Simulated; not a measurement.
# Counting the atoms in a cell of MoS₃

MoS₃ in the cubic space group Pm3̄m, with a = 4.630 Å. This is the relaxed structure, by PBEsol.

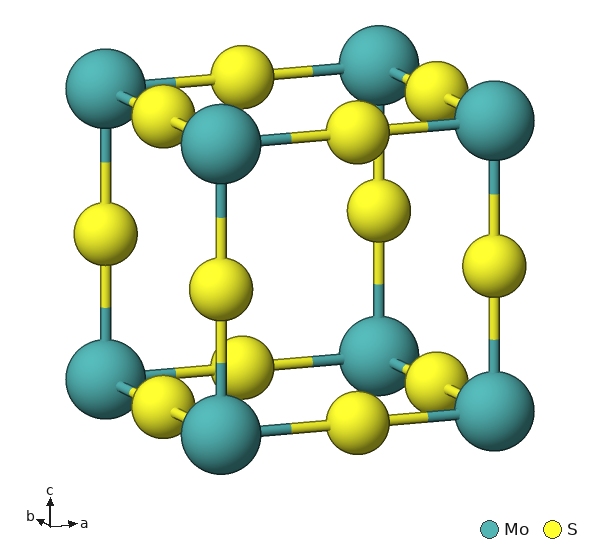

The picture shows more atoms than one cell owns: a corner is shared by eight cells, an edge by four and a face by two. That gives:

| element | place | drawn | share of each | atoms |
| --- | --- | --- | --- | --- |
| Mo | at a corner | 8 | 1/8 | 1 |
| S | on an edge | 12 | 1/4 | 3 |

So the cell holds 1 Mo and 3 S, which is one formula unit of MoS₃.

Its volume is 99.24 Å³ and the atoms in it weigh 192.13 u, so the density is 192.13 × 1.6605 / 99.24 = 3.21 g/cm³.

This arrangement was built for the calculation; it isn't taken from a measured crystal.

Measured cost: 7.9 s on 4 threads of Arm Neoverse V2, shared host (cell relaxation, PBEsol, MoS3, 4 atoms, k-mesh 8×8×8, cutoff 1088.5 eV).
